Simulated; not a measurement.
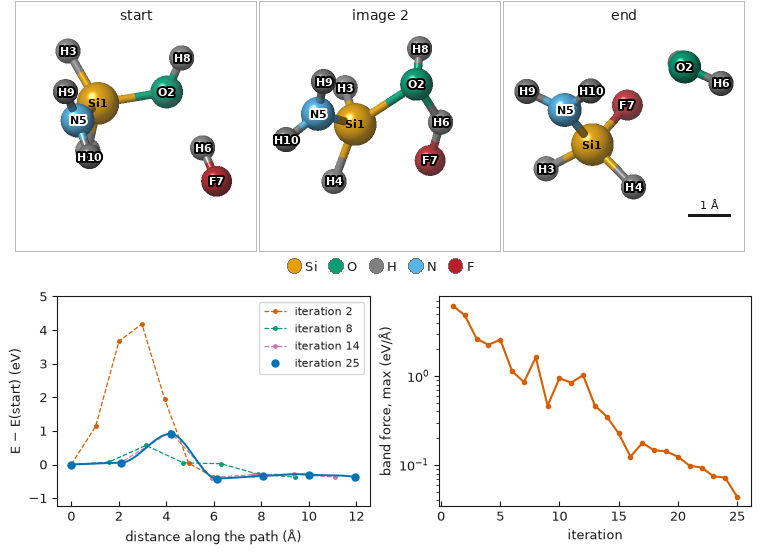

A search for the minimum-energy path of SiNH₆OF by the nudged elastic band. Images are numbered from 0 (start) to 6 (end). The plot follows the band through its iterations. The picture is a ball-and-stick view, seen from a free direction.

Computed with an electronic-structure code, RKS PBE0-D4/def2-SVP.

Input file:
```yaml
crystal:
  periodic: [false, false, false]
  atoms:
    - {symbol: Si, position_ang: [-0.519052, 0.342740, -0.648771]}
    - {symbol: O, position_ang: [0.188149, -1.177659, -0.656100]}
    - {symbol: H, position_ang: [-0.403700, 0.903697, -2.016712]}
    - {symbol: H, position_ang: [-1.899324, 0.034571, -0.229662]}
    - {symbol: N, position_ang: [0.174559, 1.476663, 0.405535]}
    - {symbol: H, position_ang: [0.192795, -1.804178, 0.886981]}
    - {symbol: F, position_ang: [0.173339, -1.983697, 1.813433]}
    - {symbol: H, position_ang: [1.045872, -1.258193, -1.079028]}
    - {symbol: H, position_ang: [0.907631, 2.102281, 0.118422]}
    - {symbol: H, position_ang: [0.139731, 1.363776, 1.405804]}
basis:
  gaussian: {orbitals: def2-SVP}
hamiltonian: {xc: pbe0, dispersion: d4}
neb:
  images: 5
  climbing: true
  max_iterations: 40
  initial_path: idpp
  final_atoms:
    - {symbol: Si, position_ang: [-1.003893, 0.164430, -0.618286]}
    - {symbol: O, position_ang: [1.362044, -0.970833, 1.236095]}
    - {symbol: H, position_ang: [-1.878835, 0.649768, -1.709502]}
    - {symbol: H, position_ang: [-1.753392, -0.254323, 0.584966]}
    - {symbol: N, position_ang: [0.108435, 1.380597, -0.245713]}
    - {symbol: H, position_ang: [1.096657, -1.558411, 1.946825]}
    - {symbol: F, position_ang: [-0.326094, -1.201794, -1.163417]}
    - {symbol: H, position_ang: [1.174129, -1.451994, 0.423435]}
    - {symbol: H, position_ang: [0.438841, 2.026634, -0.942138]}
    - {symbol: H, position_ang: [0.782110, 1.215925, 0.487631]}
```

Run as
```bash
dft run in.yaml --threads 4 --pin off --events-out ev --progress --plain --max-ram 9574MiB
```

### Judge this run.

The run is converged, with reservations. The band converged in 25 iterations. The largest component of the band force went from 6.2 to 0.044 eV/Å. The climbing image converged on the top of the path. The largest force component is 0.53 eV/Å at the start and 0.78 eV/Å at the end; unless such forces sit on atoms held in place, that end is no minimum, and the barrier measured from it can be far off. The first iteration put the highest image at 6.12 eV. Relative to the start the highest point is image 2 at +0.91 eV and the end lies at −0.37 eV, but the profile dips to −0.42 eV at image 3 on the way, so the process runs in steps.

The run took 2.3 min on 4 threads of Arm Neoverse V2, with other jobs on the host.
